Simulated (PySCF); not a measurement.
**Run report: Si2NH7 (charge +1), single-point calculation**

Si2NH7 ((H3Si)2NH), charge +1, multiplicity 2, computed with RPA (r2SCAN)/def2-SVP, UKS (PySCF 2.14.0).

The geometry is that of the parent species in another charge or spin state. The geometry comes from this level: GFN2-xTB.

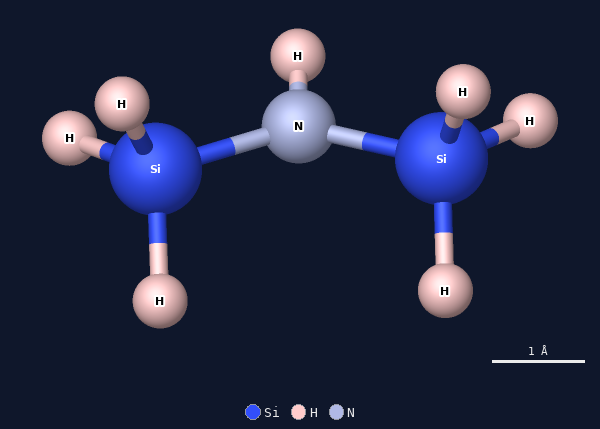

**Figure 1.** The structure as given in the input (ball-and-stick view, seen at a tilt). Bond lengths as drawn: H–N 1.01 Å, H–Si 1.46 to 1.47 Å and N–Si 1.73 Å.

The input (calc.py):
```python
from pyscf import gto, dft
from pyscf.gw.urpa import URPA

system = gto.M(
    atom='mol.xyz',
    basis='def2-svp',
    charge=1,
    max_memory=1860,
    verbose=3,
    spin=1,
)

mf = dft.UKS(system)
mf.xc = 'r2scan'
mf.conv_tol = 1e-05
mf.grids.level = 4
mf.kernel()

rpa = URPA(mf, frozen=11)
rpa.kernel()
e_exx = mf.to_hf().energy_tot(mf.make_rdm1())
e_final = e_exx + rpa.e_corr
print('Final energy', e_final)
```

File mol.xyz:
```
10
H7NSi2
Si    -0.516810     0.992300     1.098270
H      0.314080     1.825960     1.968100
H     -1.298170     1.783360     0.150960
H     -1.416140     0.160270     1.908070
N      0.589860     0.035240     0.171660
Si     0.270210    -0.966440    -1.204490
H      1.582650    -1.333950    -1.738510
H     -0.509090    -0.166690    -2.146670
H     -0.481680    -2.174200    -0.840610
H      1.465080    -0.155840     0.633240
```

Command:
```bash
OMP_NUM_THREADS=1 python calc.py
```

What the program printed:
```
WARN: HOMO -0.314003742815146 >= LUMO -0.314003742815146

converged SCF energy = -637.313180611503  <S^2> = 0.75908739  2S+1 = 2.0090668
E(URPA) = -636.011367307536  E_corr = -0.648414263864957  E_hf = -635.362953043671
Final energy -636.4936155954292
```

Key numbers:

```json
{"quantity": "outcome", "value": "converged"}
{"quantity": "total energy", "value": "−636.493616 hartree"}
{"quantity": "SCF energy", "value": "−637.313181 hartree"}
{"quantity": "correlation energy", "value": "−0.648414 hartree"}
{"quantity": "basis functions", "value": "85"}
{"quantity": "⟨S²⟩", "value": "0.759"}
{"quantity": "hardware", "value": "1 thread of Arm Neoverse V1, 24 GiB of memory available, shared host"}
{"quantity": "wall time", "value": "39 s"}
{"quantity": "peak memory", "value": "0.48 GiB"}
```

Notes:

The record of the run, not the program, notes: dipole of an ion depends on the origin.
